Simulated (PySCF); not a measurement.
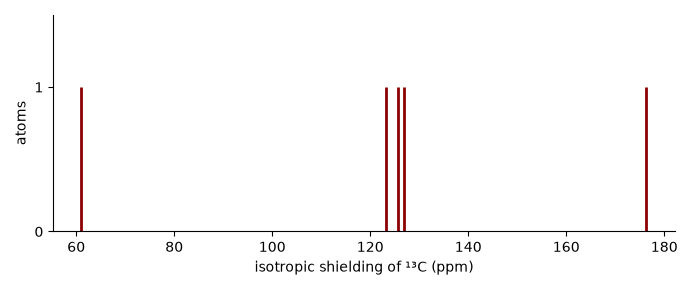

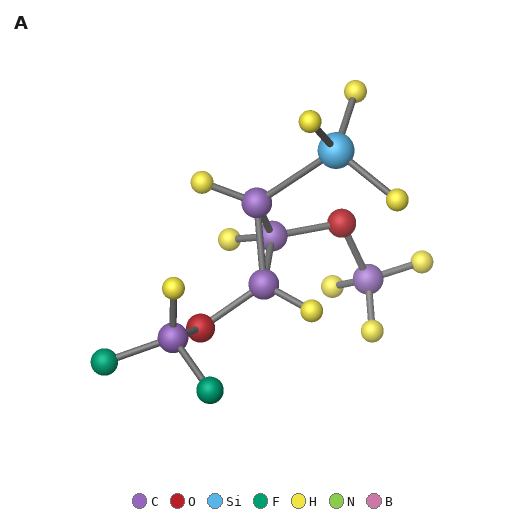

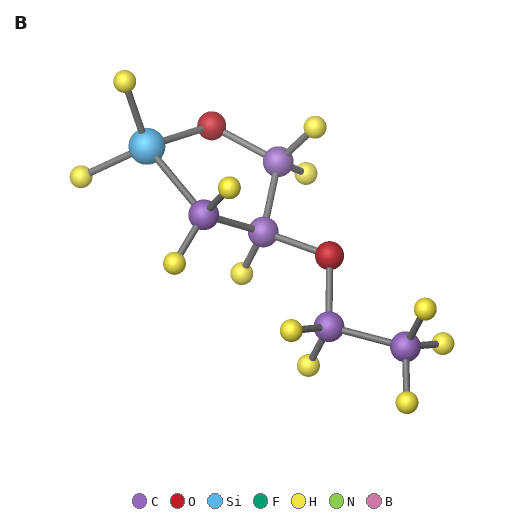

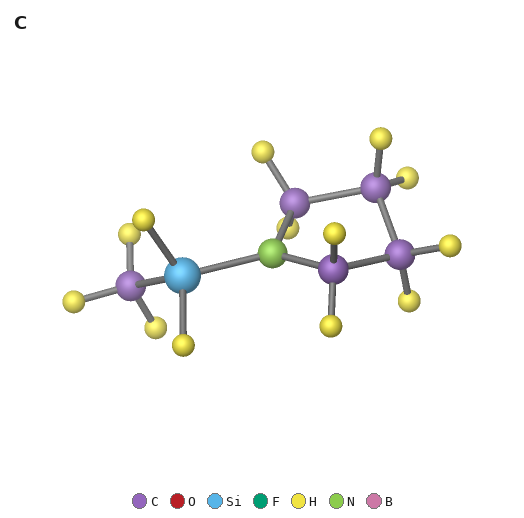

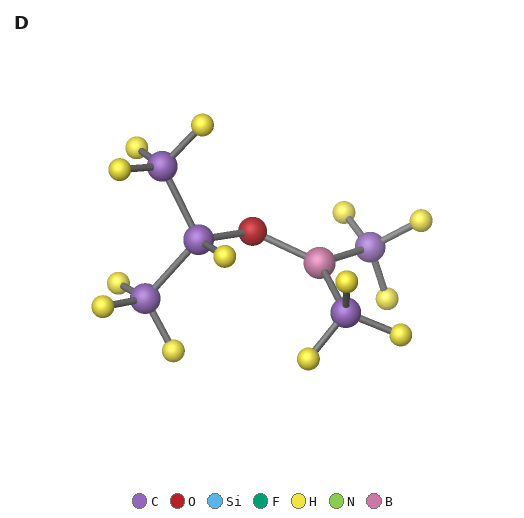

The sticks are computed shieldings of one of the molecules, for one fixed geometry (GFN2-xTB) with near-equal lines merged to their mean. Low shielding means a high chemical shift. Method: GIAO PBE0/pcSseg-1 NMR shielding, non-relativistic, gas phase (PySCF 2.14.0).

Question: Match the spectrum to a structure.

Answer: A, `CO[C@@H]1[C@H]([SiH3])[C@H]1OC(F)F`. Its 5 C atoms give lines at 61.1, 123.2, 125.7, 126.9, 176.4 ppm.

The geometry is semi-empirical. Around Si such bond lengths and angles can be off by a tenth of an ångström or more and by several degrees, and values that hang on the shape move with them.

Time and hardware: 4 timed runs behind this (PBE0/pcSseg-1 NMR shielding; inputs of 20 atoms) took 31 to 63 s of wall time each, on one thread of Arm Neoverse V1 or Arm Neoverse V2. The hosts were shared with other jobs.
